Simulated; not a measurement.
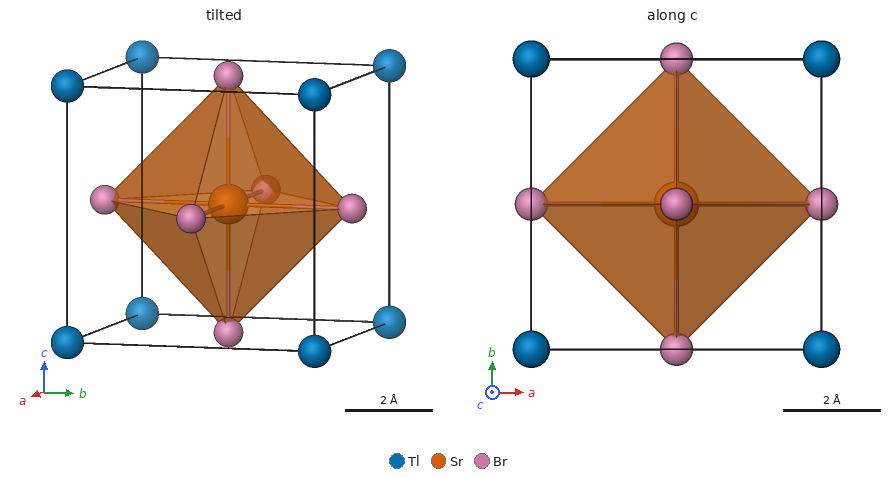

Polyhedral model, viewed slightly off an axis and along the c axis. The parallelepiped is the conventional unit cell.

SrTlBr3, cubic perovskite, space group Pm-3m (No. 221), a = 5.992 Å, b = 5.992 Å, c = 5.992 Å, α = 90.00°, β = 90.00°, γ = 90.00°. The structure comes from a structure type filled with these elements by a generator (whether the compound takes this form wasn't checked). The cell was then strained or its atoms displaced on purpose. The program was used for an electronic-structure calculation on it.

This one geometry was computed with an electronic-structure code (DFT, plane waves, PAW) at three levels of theory: HSE06, r2SCAN and PBE. It was relaxed with r2SCAN and then strained.

> How does the band gap change with the level of theory?

PBE: a gap of 3.13 eV, indirect; r2SCAN: a gap of 3.58 eV, indirect; HSE06: a gap of 4.19 eV, indirect.

> Collect the results in a table.

| level | cutoff (eV) | k-mesh of the run's cell | gap (eV) | pressure (GPa) |
| --- | --- | --- | --- | --- |
| HSE06 | 420 | 4×4×4 | 4.19 | -0.4 |
| r2SCAN | 500 | 4×4×4 | 3.58 | -0.8 |
| PBE | 420 | 4×4×4 | 3.13 | -0.2 |

Gaps are taken on the k-mesh, the band path or extra points of each run.

Wall time of the runs with 5 atoms in the input: PBE single point, 7.7 s; r2SCAN single point, 19 s; HSE06 single point, 8.7 min. They ran on 2 threads (processor not recorded). The times give a sense of scale, and aren't a controlled comparison. The program was a development build.
